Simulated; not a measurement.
# Calculations on C$_{2}$H$_{9}$FSi$_{2}$

**1. Relaxation**

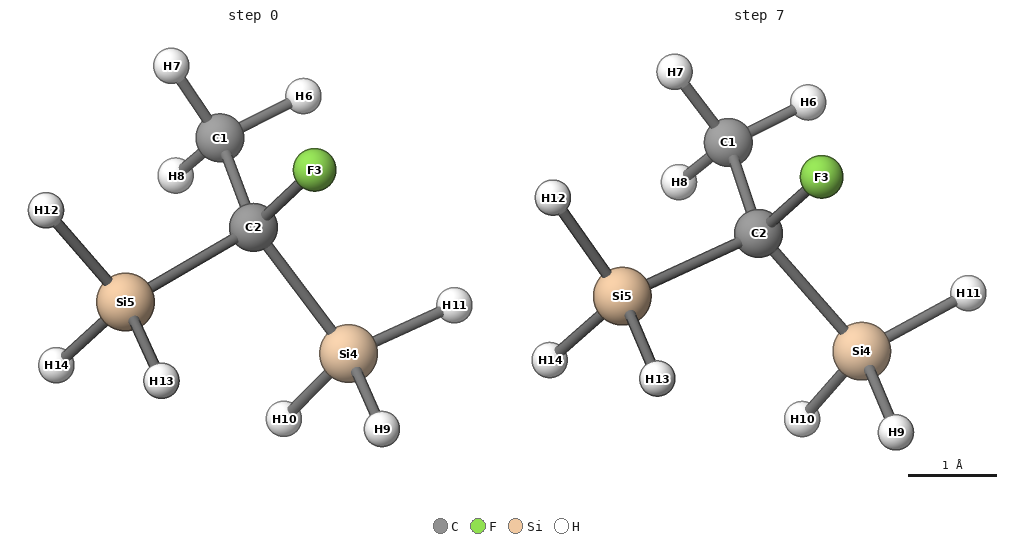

The structure of C2H9FSi2 before (left) and after (right) a relaxation, at one scale.

A ball-and-stick model, seen at a tilt.

The run was meant to prepare an end point of a later path (torsion) calculation, from a guessed geometry; whether the relaxed structure still is that end point isn't judged here.

All numbers below come from RKS PBE0/def2-SVP. (no spin polarisation; force threshold 0.015 eV/Å; at most 40 steps)

Q: Describe what moved and what it gained.

A: The atom that moves furthest after the best rigid fit is H10 (0.18 Å). By element the largest moves are H 0.18 Å, Si 0.16 Å, F 0.13 Å, C 0.07 Å. Some distances before and after: Si4–H9 1.405 → 1.492 Å, C2–F3 1.346 → 1.416 Å, C1–H6 1.166 → 1.102 Å, Si5–H13 1.440 → 1.492 Å. Among the angles between lasting bonds that change: Si4–C2–Si5 102.9° → 113.2°, C1–C2–Si4 119.2° → 112.3°, H10–Si4–H11 103.4° → 109.5°. Over 6 accepted moves (7 points after the start) the energy falls by 48.1 kJ/mol. The largest force component goes from 3.1 to 0.01 eV/Å. The line search rejected the trial step at point 5 of the run, counted from 0.

**2. Relaxation**

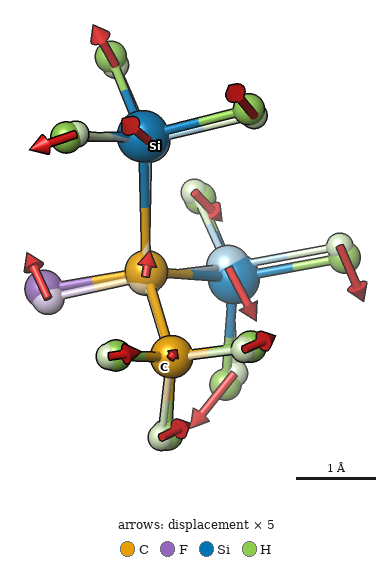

This is a relaxation of C₂H₉FSi₂. The starting structure is drawn faded, the final one solid; red arrows show the displacements, 5 times their true length. The two geometries are superimposed by the best rigid fit.

The picture is a ball-and-stick view, seen from a free direction.

The run was meant to prepare an end point of a later path (torsion) calculation, from a guessed geometry; whether the relaxed structure still is that end point isn't judged here.

Computed with an electronic-structure code, RKS PBE0/def2-SVP. Set-up: no spin polarisation; force threshold 0.015 eV/Å; at most 40 steps.

> Describe the change and its energy.

The largest move after the best rigid fit is that of an H atom, 0.19 Å. Largest moves by element: H 0.19 Å, Si 0.16 Å, F 0.14 Å, C 0.07 Å. Near-neighbour distances that change, for instance: H–Si 1.405 → 1.492 Å, C–F 1.346 → 1.416 Å, C–H 1.166 → 1.102 Å, H–Si 1.440 → 1.492 Å. Bond angles that change, for instance: Si–C–Si 102.9° → 113.0°, C–C–Si 119.1° → 112.3°, H–Si–H 103.4° → 109.5°. After 5 geometry steps the energy has fallen by 47.5 kJ/mol. Largest force component: 2.5 eV/Å at the start, 0.014 eV/Å at the end. The run took 27 s on 2 threads of Arm Neoverse V1, with other jobs on the host, peak memory 0.3 GiB.

**3. Path**

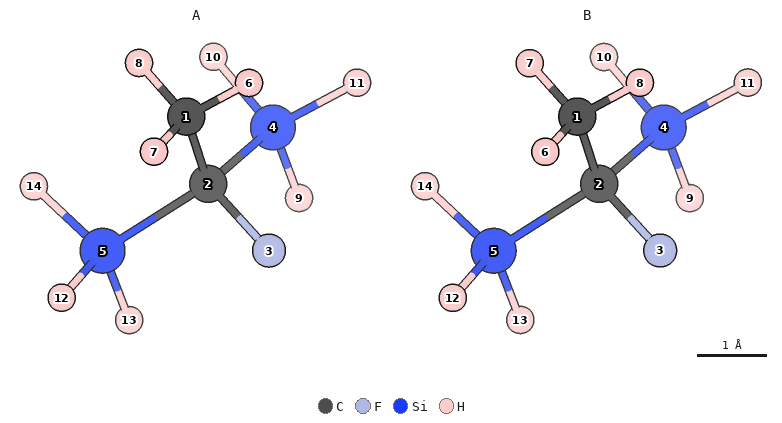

The two relaxed end points of a path for C2H9FSi2. The picture is a ball-and-stick view, seen from a free direction.

These are results of RKS PBE0/def2-SVP, not measurements.

The input:
```yaml
crystal:
  periodic: [false, false, false]
  atoms:
    - { symbol: C, position_ang: [-1.148699, 0.329729, 1.039908] }
    - { symbol: C, position_ang: [0.18339, 0.213423, 0.318053] }
    - { symbol: F, position_ang: [1.165164, 0.86203, 1.105019] }
    - { symbol: Si, position_ang: [0.185383, 1.141967, -1.353363] }
    - { symbol: Si, position_ang: [0.772264, -1.599858, 0.173039] }
    - { symbol: H, position_ang: [-1.427854, 1.386211, 1.183912] }
    - { symbol: H, position_ang: [-1.10071, -0.143045, 2.034395] }
    - { symbol: H, position_ang: [-1.951191, -0.160708, 0.466728] }
    - { symbol: H, position_ang: [1.545464, 1.085845, -1.963626] }
    - { symbol: H, position_ang: [-0.801187, 0.509316, -2.283064] }
    - { symbol: H, position_ang: [-0.200192, 2.564887, -1.111886] }
    - { symbol: H, position_ang: [0.833378, -2.194612, 1.541997] }
    - { symbol: H, position_ang: [2.123891, -1.646909, -0.456589] }
    - { symbol: H, position_ang: [-0.191999, -2.377375, -0.665722] }
basis:
  gaussian: { orbitals: def2-SVP }
hamiltonian:
  xc: pbe0
neb:
  order_check: false
  images: 7
  f_tol: 0.03
  max_iterations: 56
  initial_path: idpp
  final_atoms:
    - { symbol: C, position_ang: [-1.15317141, 0.34642425, 1.03044282] }
    - { symbol: C, position_ang: [0.17717078, 0.23891502, 0.30494769] }
    - { symbol: F, position_ang: [1.13947292, 0.96875668, 1.04451279] }
    - { symbol: Si, position_ang: [0.13378855, 1.06680854, -1.41747179] }
    - { symbol: Si, position_ang: [0.83213289, -1.55630959, 0.25607785] }
    - { symbol: H, position_ang: [-1.07822724, -0.06287778, 2.05061739] }
    - { symbol: H, position_ang: [-1.93888652, -0.20946283, 0.49563078] }
    - { symbol: H, position_ang: [-1.47287723, 1.39763768, 1.11226602] }
    - { symbol: H, position_ang: [1.49120917, 1.02488657, -2.03448054] }
    - { symbol: H, position_ang: [-0.83396854, 0.34321183, -2.29934853] }
    - { symbol: H, position_ang: [-0.30391011, 2.48571098, -1.25637139] }
    - { symbol: H, position_ang: [0.92671575, -2.07075601, 1.65499731] }
    - { symbol: H, position_ang: [2.17860194, -1.58905332, -0.38510905] }
    - { symbol: H, position_ang: [-0.11094894, -2.41299104, -0.52791034] }
```

Run as
```bash
dft run input.yaml --threads 2 --pin off --max-ram 3072MiB --backend cpu --events-out ev --progress --plain --runs-dir out
```

Question: What barrier does the band find between them, and by what path?

Answer: The barrier is about 12.8 kJ/mol in both directions, with image 4 at the top; the ends have the same energy. The motion is a rotation about the C1–C2 bond by about 120°. No bond forms or breaks between the ends. Bond angles that change up to the highest image, for instance: C2–C1–H6 110.9° → 106.8°, C2–C1–H7 111.0° → 113.7°. The band converged in 4 iterations, with a climbing image at the top. At the top, the vibrational analysis gives one imaginary mode (231i cm⁻¹), as a transition state must have.

Energies of the converged images:

```json
{"image": "0", "path (Å)": "0.00", "E (kJ/mol)": "0.0"}
{"image": "1", "path (Å)": "0.45", "E (kJ/mol)": "1.7"}
{"image": "2", "path (Å)": "0.90", "E (kJ/mol)": "6.0"}
{"image": "3", "path (Å)": "1.35", "E (kJ/mol)": "10.7"}
{"image": "4", "path (Å)": "1.80", "E (kJ/mol)": "12.8"}
{"image": "5", "path (Å)": "2.25", "E (kJ/mol)": "10.7"}
{"image": "6", "path (Å)": "2.70", "E (kJ/mol)": "6.1"}
{"image": "7", "path (Å)": "3.15", "E (kJ/mol)": "1.7"}
{"image": "8", "path (Å)": "3.60", "E (kJ/mol)": "0.0"}
```

The geometry at the top of the path:

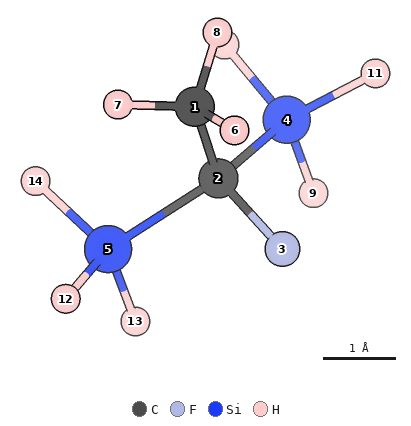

Cost: 2.3 min on 2 threads of Arm Neoverse V1, with other jobs on the host, peak memory 0.3 GiB.
